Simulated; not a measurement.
# Single-point calculation, with input and output: CH₃FGeS

System: CH₃FGeS, SMILES C[S][Ge][F].
Method: RKS rPW86-PBE/def2-TZVP.

The geometry comes from this level: PBE0-D4/def2-TZVP.

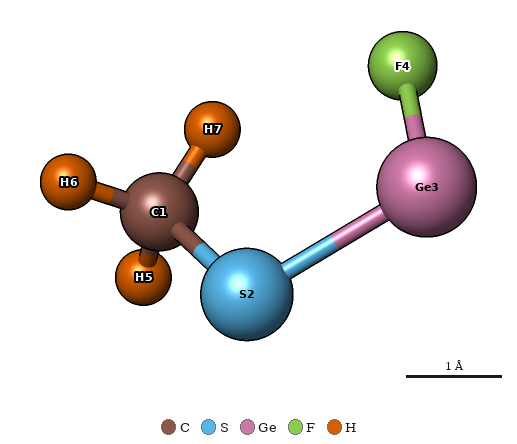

**Figure 1.** The structure (ball-and-stick view, seen at a tilt; atoms are numbered from 1 in the order of the input). Sticks mark near contacts. Bond lengths as drawn: C–H 1.09 Å, C–S 1.81 Å, F–Ge 1.77 Å and Ge–S 2.22 Å.

Input:
```yaml
crystal:
  periodic: [true, true, true]
  atoms:
    - {symbol: C, position_ang: [-0.605466, 0.439179, 0.505523]}
    - {symbol: S, position_ang: [-0.887148, -0.729773, -0.850423]}
    - {symbol: Ge, position_ang: [1.120073, -1.369148, -1.566014]}
    - {symbol: F, position_ang: [2.118343, -0.419777, -0.456017]}
    - {symbol: H, position_ang: [-1.068390, 1.389317, 0.242154]}
    - {symbol: H, position_ang: [-1.076688, 0.043570, 1.404337]}
    - {symbol: H, position_ang: [0.460375, 0.578730, 0.674840]}
basis:
  gaussian: {orbitals: def2-TZVP}
hamiltonian: {xc: {name: rPW86-PBE}}
```

Hardware: 4 threads of Intel Xeon, 63 GiB of memory available, shared host.

Command:
```bash
dft run in.yaml --threads 4 --pin off --events-out ev --progress --plain --max-ram 10444MiB
```

What the program printed:
```
Error: YAML parse error: error: line 2 column 3: crystal: missing field `lattice` (a structure is typed as `lattice` and `atoms`, a molecule's as `atoms` in Å alone, or read from a run's directory, `checkpoint`)
 --> <input>:2:3
  |
1 | crystal:
2 |   periodic: [true, true, true]
  |   ^ crystal: missing field `lattice` (a structure is typed as `lattice` and `atoms`, a molecule's as `atoms` in Å alone, or read from a run's directory, `checkpoint`)
3 |   atoms:
4 |     - {symbol: C, position_ang: [-0.605466, 0.439179, 0.505523]}
  |
```

What the run reported:

```csv
quantity,value
outcome,refused by the program
```

What went wrong:

The input was spoiled on purpose: periodic. The program refused the input: “YAML parse error: error: line 2 column 3: crystal: missing field `lattice` (a structure is typed as `lattice` and `atoms`, a molecule's as `atoms` in Å alone, or read from a run's directory, `checkpoint`) --> <input>:2:3 | 1 | crystal: 2 | periodic: [true, true, true] | ^ crystal: missing field `lattice` (a structure …”

Cost: the run behind this (7 atoms in its input) lasted 0.05 s of wall time on 4 threads of Intel Xeon Platinum 8488C. The machine was shared with other jobs. The program was a development build.
